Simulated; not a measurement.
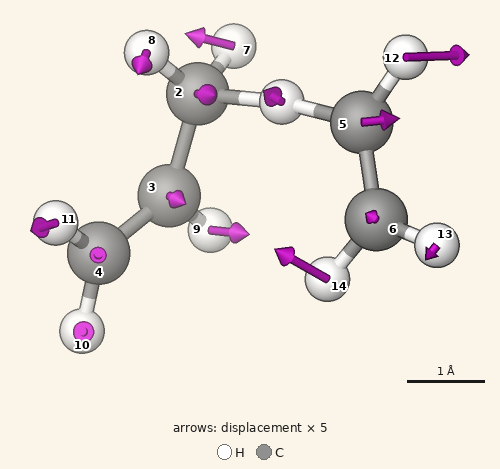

This is a saddle-point search of C$_{5}$H$_{9}$ (multiplicity 2) (coarse preliminary run). The starting structure is drawn; purple arrows show the displacements, magnified 5 times. The two geometries are superimposed by the best rigid fit.

A ball-and-stick model, seen at a tilt.

The reaction that was planned forms H1–C5 and breaks H1–C2 (atoms numbered from 1 in input order).

All numbers below come from an electronic-structure code, UKS PBE0-D4/def2-SVP.

### Atoms of which element are displaced furthest, and by how much?

Hydrogen: up to 0.23 Å, against 0.11 Å for carbon.

### What happened in the run?

The search converged after 22 steps with a largest force component of 0.00053 eV/Å and a curvature of −6.04 eV/Å² along the mode that it followed. The atom that moves furthest after the best rigid fit is an H atom (0.23 Å). Largest moves by element: H 0.23 Å, C 0.11 Å. Among the contacts that change: C–H 1.398 → 1.218 Å, C–H 1.392 → 1.533 Å, C–C 1.437 → 1.470 Å, C–C 1.356 → 1.342 Å. Bond angles that change, for instance: H–C–H 98.3° → 104.6°, H–C–H 97.3° → 103.3°, C–C–H 127.1° → 131.6°. The run took about 400 s of wall time on a shared GPU.

Hardware used: one NVIDIA H100 GPU, with 2 threads (processor not recorded). The GPU was shared, and the program was a development build.
